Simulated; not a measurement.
Geometry relaxation of CO

System: CO.
Method: wB97X-V/def2-SVP, RKS.

Figures and captions count atoms from 1; the log counts them from 0 in places.

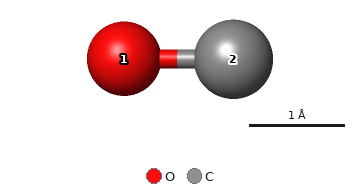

Figure 1. The starting structure (ball-and-stick view, seen on its broad side; atoms are numbered from 1 in the order of the input). Bond lengths as drawn: C–O 1.15 Å.

Input file
```yaml
crystal:
  periodic: [false, false, false]
  atoms:
    - {symbol: O, position_ang: [0.921990, 0.684410, 0.582150]}
    - {symbol: C, position_ang: [0.096740, 0.071800, 0.061080]}
basis:
  gaussian: {orbitals: def2-SVP}
hamiltonian: {xc: {name: wB97X-V}}
relax: {}
```

Launched with:
```bash
dft run in.yaml --threads 1 --pin off --max-ram 3480MiB --events-out events.jsonl --progress --plain --runs-dir runs
```

The program's output
```
The last accepted step is kept in runs//last_step.txt (removed where the run ends without a failure and the disk answers)
Functional definition: wB97X-V
  name "wB97X-V"
  parameter omega = 0.3/bohr
  parameter cx = 0.167
  parameter cx1 = 0.603
  parameter cx2 = 1.194
  parameter css0 = 0.556
  parameter css1 = -0.257
  parameter cos0 = 1.219
  parameter cos1 = -1.850
  parameter b = 6.0
  parameter c = 0.01
  exchange = spin_sum(e_x_unif_sr(omega)*poly(b97_u_x, 1 - cx, cx1, cx2)) + cx*exact_x_sr(omega) + exact_x_lr(omega)
  correlation = spin_sum(e_c_pw_same_spin*poly(b97_u_same, css0, css1))
      + integral(e_c_pw_opposite_spin*poly(b97_u_opposite, cos0, cos1)) + vv10(b, c)
303 factors; integrals over basis functions are off by at most 1.8e-4 eV
76 factors; integrals over basis functions are off by at most 2.3e-6 eV
mean field evaluation 1: about -3078.6945 eV, gradient 2.7e1 eV
mean field evaluation 2: about -3077.1161 eV, gradient 4.2e1 eV
mean field evaluation 4: about -3080.0275 eV, gradient 3.8e-1 eV
mean field evaluation 8: about -3080.0294 eV, gradient 1.3e-3 eV
mean field -3080.02940689 eV, -113.1889929843 hartree, gradient 1.4e-5 eV, S^2 0.000000; 0 other end points of the search recorded, 0 dependent functions left out
the calculation of the forces begins
reference -3080.02940621 eV, -113.1889929593 hartree; 7, 7 occupied and 21, 21 virtual orbitals, 303 factors
relax step   1: F+E_penalty+E_count = -3080.02940689 eV  Δ(F+E_penalty+E_count) = +0.000e0 eV  max|allowed force component| = 1.933e0 eV/Å  Δτ_max = 0.0000 Å  (22 SCF iters, accepted)
these checks for a lower state are left out or cut short: starts, cluster_reference, orbital_swaps, neighbouring_geometries, increment
303 factors; integrals over basis functions are off by at most 1.5e-4 eV
76 factors; integrals over basis functions are off by at most 2.3e-6 eV
mean field evaluation 16: about -3080.0601 eV, gradient 1.3e-2 eV
mean field -3080.06009185 eV, -113.1901206356 hartree, gradient 1.5e-5 eV, S^2 0.000000; 0 other end points of the search recorded, 0 dependent functions left out
the calculation of the forces begins
reference -3080.06009117 eV, -113.1901206106 hartree; 7, 7 occupied and 21, 21 virtual orbitals, 303 factors
relax step   2: F+E_penalty+E_count = -3080.06009185 eV  Δ(F+E_penalty+E_count) = -3.068e-2 eV  max|allowed force component| = 9.079e-2 eV/Å  Δτ_max = 0.0116 Å  (24 SCF iters, accepted)
these checks for a lower state are left out or cut short: starts, cluster_reference, orbital_swaps, neighbouring_geometries, increment
303 factors; integrals over basis functions are off by at most 1.5e-4 eV
76 factors; integrals over basis functions are off by at most 2.3e-6 eV
mean field -3080.06015277 eV, -113.1901228745 hartree, gradient 5.1e-5 eV, S^2 0.000000; 0 other end points of the search recorded, 0 dependent functions left out
the calculation of the forces begins
reference -3080.06015209 eV, -113.1901228495 hartree; 7, 7 occupied and 21, 21 virtual orbitals, 303 factors
relax step   3: F+E_penalty+E_count = -3080.06015277 eV  Δ(F+E_penalty+E_count) = -6.092e-5 eV  max|allowed force component| = 4.581e-3 eV/Å  Δτ_max = 0.0005 Å  (17 SCF iters, accepted)
303 factors; integrals over basis functions are off by at most 1.5e-4 eV
76 factors; integrals over basis functions are off by at most 2.3e-6 eV
mean field evaluation 32: about -3080.0601 eV, gradient 4.4e-2 eV
```

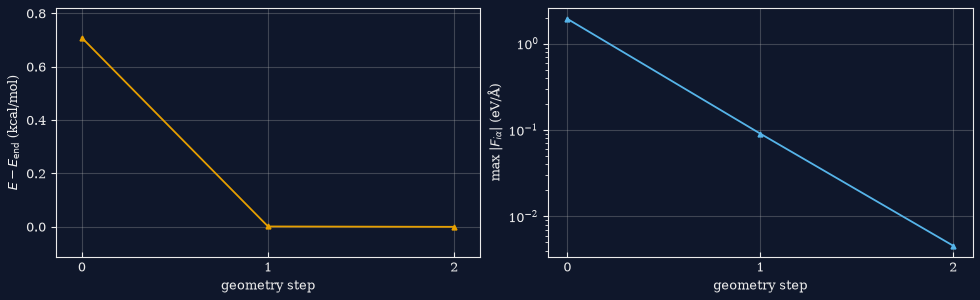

Figure 2. Progress of the relaxation, step by step (the first geometry is step 0 here and step 1 in the log). After 2 geometry steps the energy has fallen by 0.71 kcal/mol. The largest force component goes from 1.9 to 0.0046 eV/Å. The largest moves after the best rigid fit, 0.011 Å, are those of O1 and C2. By element the largest moves are O 0.011 Å, C 0.011 Å. Among the contacts that change: O1–C2 1.152 → 1.130 Å. (Atoms are counted from 1 in the order of the input.)

```
mean field -3080.06015277 eV, -113.1901228745 hartree, gradient 5.1e-5 eV, S^2 0.000000; 1 other end points of the search recorded, 0 dependent functions left out
the calculation of the forces begins
reference -3080.06015209 eV, -113.1901228495 hartree; 7, 7 occupied and 21, 21 virtual orbitals, 303 factors
Total energy: -3080.06015209 eV, -113.1901228495 hartree
Atom 0 at     0.914051     0.678517     0.577137 Å, force    -0.004581    -0.003401    -0.002892 eV/Å
Atom 1 at     0.104679     0.077693     0.066093 Å, force     0.004581     0.003401     0.002892 eV/Å
Dipole moment:     0.027661     0.020534     0.017466 e Å
```

Trajectory as extended XYZ (Å, eV, eV/Å), 3 frames, from step=1 to step=3
```
2
Properties=species:S:1:pos:R:3:forces:R:3 step=1 energy=-3080.02941
O     0.9220    0.6844    0.5821   -1.9325  -1.4346  -1.2202
C     0.0967    0.0718    0.0611    1.9325   1.4346   1.2202
2
Properties=species:S:1:pos:R:3:forces:R:3 step=2 energy=-3080.06009
O     0.9137    0.6782    0.5769    0.0908   0.0674   0.0573
C     0.1050    0.0780    0.0663   -0.0908  -0.0674  -0.0573
2
Properties=species:S:1:pos:R:3:forces:R:3 step=3 energy=-3080.06015
O     0.9141    0.6785    0.5771   -0.0046  -0.0034  -0.0029
C     0.1047    0.0777    0.0661    0.0046   0.0034   0.0029
```

Key numbers

| quantity | value |
| --- | --- |
| outcome | converged |
| total energy | −113.190123 hartree |
| basis functions | 28 |
| largest force | 0.006 eV/Å |
| SCF solution under orbital rotations | stable |
| dipole moment | 0.19 D |
| hardware | 1 thread of Arm Neoverse V2, 24 GiB of memory available, shared host |
| wall time | 3 s |
| peak memory | 0.092 GiB |
